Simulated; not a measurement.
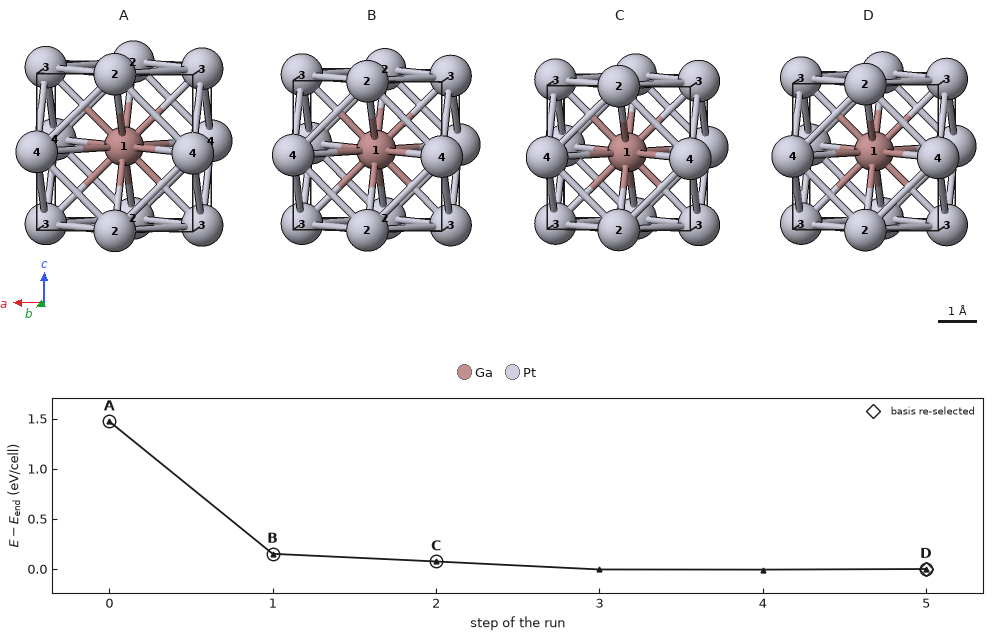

Frames of a relaxation of solid GaPt₃ (a generated structure, set up in Pm-3m) (coarse preliminary run), marked on the history of the run. Style: ball-and-stick. Shown: the cell of the calculation, from a free direction.

The calculation used DFT PBE, scalar-relativistic, plane waves, PAW.

The input:
```yaml
crystal:
  lattice:
    - [4.23424933, 0.0, 0.0]
    - [0.0, 4.23424933, 0.0]
    - [0.0, 0.0, 4.23424933]
  atoms:
    - { symbol: Ga, position: [0.5, 0.5, 0.5] }
    - { symbol: Pt, position: [0.5, 0.0, 0.0] }
    - { symbol: Pt, position: [0.0, 0.5, 0.0] }
    - { symbol: Pt, position: [0.0, 0.0, 0.5] }
basis:
  ecutwfc: 420
kpoints:
  mp_grid: { grid: [4, 4, 4] }
hamiltonian:
  xc: pbe
scf:
  occupations: { method: gaussian, width: 0.1 }
  lower_state_search: "off"
output:
  forces: true
  stress: true
  eigenvalues: true
relax:
  adjacent_minimum: "off"
  f_tol: 0.04
  max_steps: 70
  cell: { stress_tol: 0.4 }
```

Run as
```bash
dft run input.yaml --threads 1 --pin off --max-ram 2560MiB --backend cpu --events-out ev --progress --plain --runs-dir out
```

What happens along the run?

Answer. Over 4 accepted moves (5 points after the start) the energy falls by 1.472 eV per cell of the calculation. All forces vanish by symmetry, so only the cell relaxes. The pressure goes from −25.58 to 0.00 GPa. The SCF was repeated once at an unchanged geometry on a basis and grid sized afresh for the cell, which shifted the energy by 6.1 meV per cell of the calculation at most. The atoms keep their places relative to the cell (all moves are under 0.005 Å). The volume changes by −19.2 %, with a = b = c 4.234 → 3.943 Å (−6.9 %). Some distances before and after: Ga1–Pt2 2.994 → 2.788 Å, Pt2–Pt3 2.994 → 2.788 Å. The space group stays Pm-3m (No. 221). From step 0 to 1: volume −13.9 %, energy −1.320 eV per cell of the calculation. From step 1 to 2: volume −10.2 %, energy −76.4 meV per cell of the calculation. From step 2 to 5: volume +4.5 %, energy −75.2 meV per cell of the calculation.

| step | E − E(0), meV/atom | pressure, GPa | volume, Å³/atom | note |
| --- | --- | --- | --- | --- |
| 0 | 0.00 | -25.58 | 18.979 |  |
| 1 | -330.12 | -11.53 | 16.336 |  |
| 2 | -349.21 | 10.43 | 14.668 |  |
| 3 | -369.16 | -1.23 | 15.416 |  |
| 4 | -369.54 | 0.01 | 15.326 |  |
| 5 | -368.01 | 0.00 | 15.326 | same geometry, new basis |

Limits of the set-up: the k-point mesh is coarse for a cell with partly filled bands.

Time and hardware: the PBE cell relaxation behind this (4 atoms in its input) took 24 s of wall time on one thread of Intel Xeon at 2.5 GHz (Skylake/Cascade Lake), with a peak memory of 0.37 GiB. The host was shared with other jobs. The program was a development build.
